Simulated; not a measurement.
A series of calculations on C2H7F2NSi2

### Relaxation

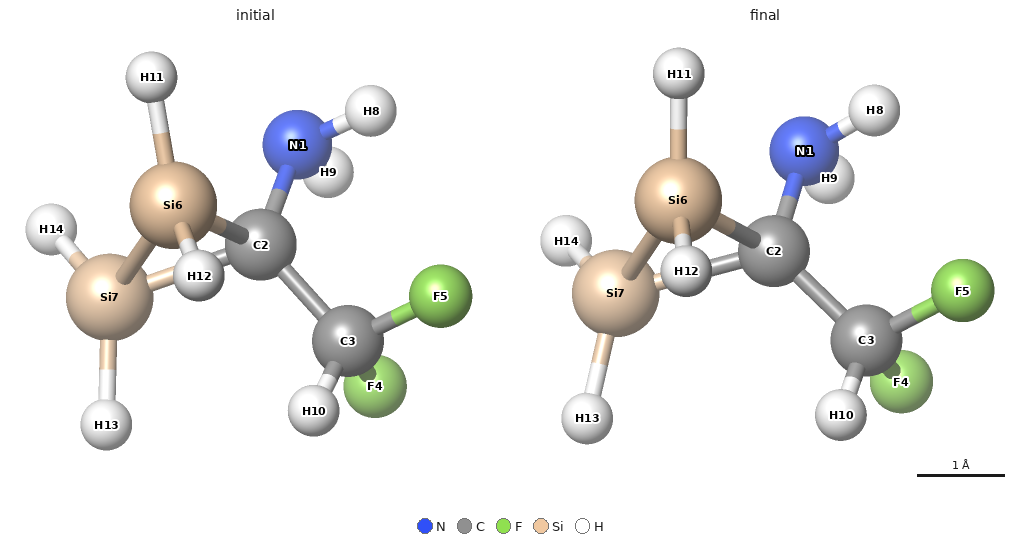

The structure of C₂H₇F₂NSi₂ before (left) and after (right) a relaxation, at one scale.

The picture is a ball-and-stick view, seen at a tilt.

The run was meant to prepare an end point of a later path (torsion) calculation, from a guessed geometry; whether the relaxed structure still is that end point isn't judged here.

Theory: RKS PBE/6-31G*. Set-up: no spin polarisation; force threshold 0.015 eV/Å; at most 40 steps.

Describe what moved and what it gained.

After 10 geometry steps the energy has fallen by 52.0 kJ/mol. The largest force component goes from 4.4 to 0.0041 eV/Å. The atom that moves furthest after the best rigid fit is H13 (0.35 Å). Largest moves by element: H 0.35 Å, F 0.22 Å, N 0.14 Å, C 0.11 Å, Si 0.08 Å. Near-neighbour distances that change, for instance: N1–C2 1.530 → 1.462 Å, C2–Si6 1.877 → 1.941 Å, N1–H9 0.964 → 1.028 Å, C3–F5 1.326 → 1.388 Å. Bond angles that change, for instance: H13–Si7–H14 124.6° → 113.8°, Si6–Si7–H14 118.4° → 127.3°, C3–C2–Si6 113.1° → 121.7°. The run took 46 s on 2 threads of Arm Neoverse V1, on a shared host, peak memory 0.18 GiB.

### Relaxation

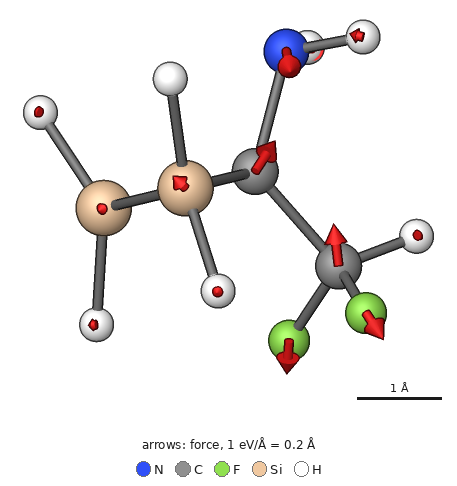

Starting geometry of C2H7F2NSi2 with the computed forces as red arrows. Style: ball-and-stick. Shown at a tilt.

The run was meant to prepare an end point of a later path (torsion) calculation, from a guessed geometry; whether the relaxed structure still is that end point isn't judged here.

All numbers below come from RKS PBE/6-31G*.

The input:
```yaml
crystal:
  periodic: [false, false, false]
  atoms:
    - { symbol: "N", position_ang: [-0.8822, -1.2478, 0.8788] }
    - { symbol: C, position_ang: [-0.1441, -0.1633, 0.0919] }
    - { symbol: C, position_ang: [-0.7197, 0.2731, -1.2618] }
    - { symbol: F, position_ang: [-0.98068, 1.58552, -1.15977] }
    - { symbol: F, position_ang: [0.18376, 0.05493, -2.20733] }
    - { symbol: Si, position_ang: [0.5362, 1.2681, 1.0982] }
    - { symbol: Si, position_ang: [1.7353, -0.3804, 0.0988] }
    - { symbol: H, position_ang: [-1.8502, -0.851, 1.0083] }
    - { symbol: H, position_ang: [-1.0414, -2.0274, 0.3342] }
    - { symbol: H, position_ang: [-1.65947, -0.22979, -1.5201] }
    - { symbol: H, position_ang: [0.2458, 1.1644, 2.5794] }
    - { symbol: H, position_ang: [0.4604, 2.5681, 0.4146] }
    - { symbol: H, position_ang: [2.2805, -0.0469, -1.2364] }
    - { symbol: H, position_ang: [2.1674, -1.5261, 0.9154] }
basis:
  gaussian: { orbitals: "6-31G*" }
hamiltonian:
  xc: pbe
relax:
  f_tol: 0.015
  max_steps: 40
```

Launched with:
```bash
dft run input.yaml --threads 2 --pin off --max-ram 3072MiB --backend cpu --events-out ev --progress --plain --runs-dir out
```

Question: Is this structure relaxed? If not, where do the atoms go?

Answer: It isn't relaxed: the largest force vector, on N1, is 4.52 eV/Å. The final displacements have little in common with the starting forces (cosine between the two patterns −0.04). Over 14 accepted moves (15 points after the start) the energy falls by 0.930 eV. Largest force component: 4.3 eV/Å at the start, 0.0091 eV/Å at the end. The line search rejected the trial step at point 14 of the run, counted from 0. The atom that moves furthest after the best rigid fit is F4 (1.24 Å). By element the largest moves are F 1.24 Å, H 0.86 Å, N 0.23 Å, Si 0.15 Å, C 0.10 Å. Near-neighbour distances that change, for instance: N1–C2 1.530 → 1.457 Å, C2–Si6 1.877 → 1.949 Å, N1–H9 0.964 → 1.028 Å, C3–F5 1.326 → 1.383 Å. Among the angles between lasting bonds that change: H13–Si7–H14 124.6° → 113.5°, C2–Si7–H13 109.7° → 116.8°, C3–C2–Si7 114.1° → 121.1°. Among other motions, torsion angles change about C2–C3 by about 60°.

### Path

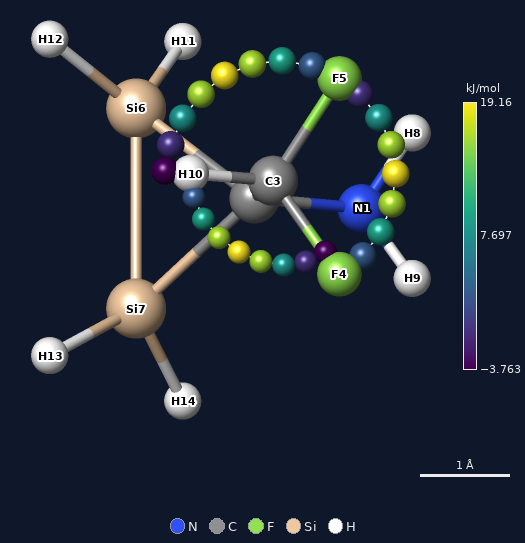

NEB run on C2H7F2NSi2. Images are numbered from 0 (start) to 8 (end). The start is drawn whole; smaller spheres mark the moving atoms (F, H) in the later images, joined by lines and coloured by the energy of the image relative to the start. A ball-and-stick model, seen from a free direction.

Computed with an electronic-structure code, RKS PBE/6-31G*. Run with 7 movable images; climbing image; force threshold 0.05 eV/Å; iteration limit 60; starting path through a guess of the saddle point.

Describe the path and its energy.

Answer. The motion is a rotation about the C–C bond by about 120°. No bond forms or breaks between the ends. Among the angles between lasting bonds that change up to the highest image: C–Si–H 115.6° → 118.7°, N–C–Si 108.7° → 105.9°. Forward barrier 19.2 kJ/mol, backward barrier 22.9 kJ/mol, with image 4 at the top; the reaction energy is −3.8 kJ/mol. The band is converged. At the top, the vibrational analysis gives one imaginary mode (77i cm⁻¹), as a transition state must have.
